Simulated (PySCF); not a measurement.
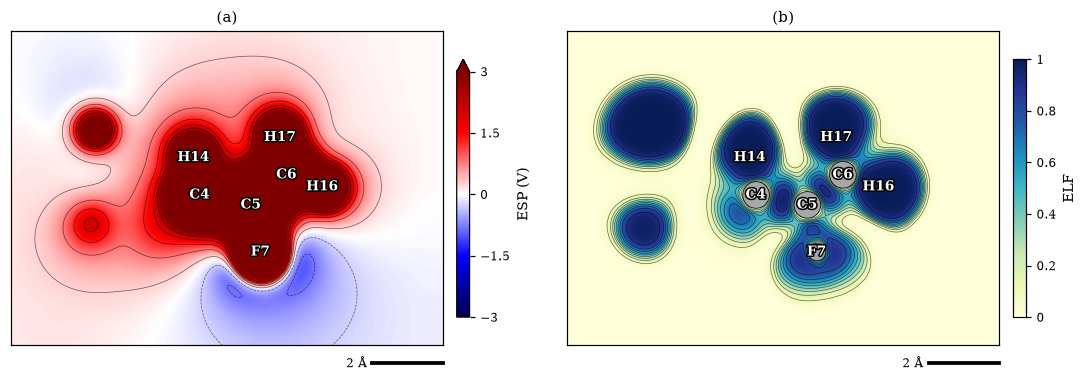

Figure. C$_{4}$H$_{10}$BFSi (SMILES BC[SiH2]CC(=C)F). (a) electrostatic potential; (b) electron localisation function on the plane of atoms H16, C6 and H17. Grey discs cover the atomic cores in the ELF map.

Geometry: GFN2-xTB.

Method: PySCF, PBE0/pcSseg-1, SCF density, gas phase, non-relativistic.

The calculation's input:

```
{"job": {"kind": "nmr", "xc": "PBE0", "basis": "pcSseg-1"}, "charge": 0, "multiplicity": 1}
B     -2.562102    -0.664245     1.049003
C     -2.271313     0.456110     0.024297
Si    -0.502105     0.214687    -0.675247
C      0.768368     0.417904     0.747908
C      2.153051     0.276641     0.244581
C      3.017474    -0.696468     0.464404
F      2.515588     1.299109    -0.575904
H     -3.016245    -1.682691     0.692942
H     -2.300091    -0.518980     2.181354
H     -2.930747     0.436371    -0.841043
H     -2.306414     1.459618     0.447049
H     -0.260515     1.246236    -1.691365
H     -0.319229    -1.117884    -1.265211
H      0.592309    -0.317505     1.529981
H      0.654551     1.411757     1.184742
H      3.993858    -0.690235     0.015510
H      2.766564    -1.518396     1.106551
```

Command:

```sh
OMP_NUM_THREADS=1 python probes_run.py task.json out
```

> Read the bonding off the picture.

The section cuts through C, F and H sites.
C–C (1.32 Å): the ELF peaks at about 0.90 between the atoms; a multiple bond.
C–F (1.36 Å): the ELF peaks at about 0.85 between the atoms: a polar covalent bond.
C–H (1.07 Å): the ELF climbs to about 1 towards the hydrogen, as it does in any bond to H (a covalent bond by its length).
C–C (1.48 Å): the ELF peaks at about 0.95 between the atoms; a covalent bond.
The ELF also peaks beside F7, away from the bonds: lone-pair regions.
Outside the dense part of the molecule the potential is most negative (−1.0 V) near F7.

Timing: the PBE0/pcSseg-1 NMR shielding run behind this (17 atoms in its input) took 34 s (wall time) on one thread of Arm Neoverse V1, with a peak memory of 0.8 GiB. The host was shared, so the time is rough.
